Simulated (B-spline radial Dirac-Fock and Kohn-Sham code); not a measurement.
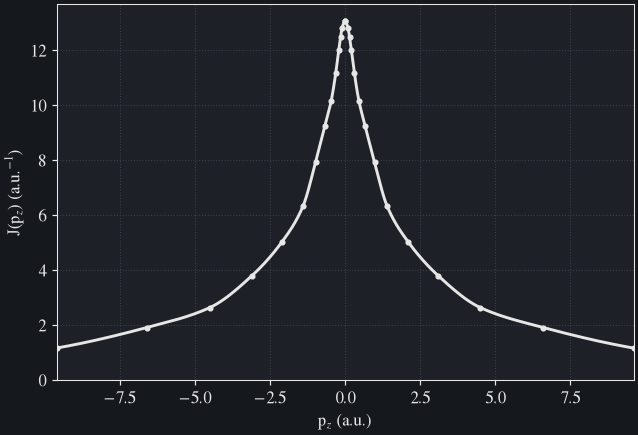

The total Compton profile J(pz). It refers to the ion U⁺ in the configuration [Rn] 5f1 6d2 7s2, which is not the ground configuration. Computed with a B-spline radial code: the impulse approximation on the Dirac–Fock momentum density (average of configuration).

> What is the peak value?

J(0) = 13.1 a.u.⁻¹.

> What is the half width at half maximum?

About 1.3 a.u.

> What is the area under the whole profile, from −∞ to ∞?

91, the number of electrons.
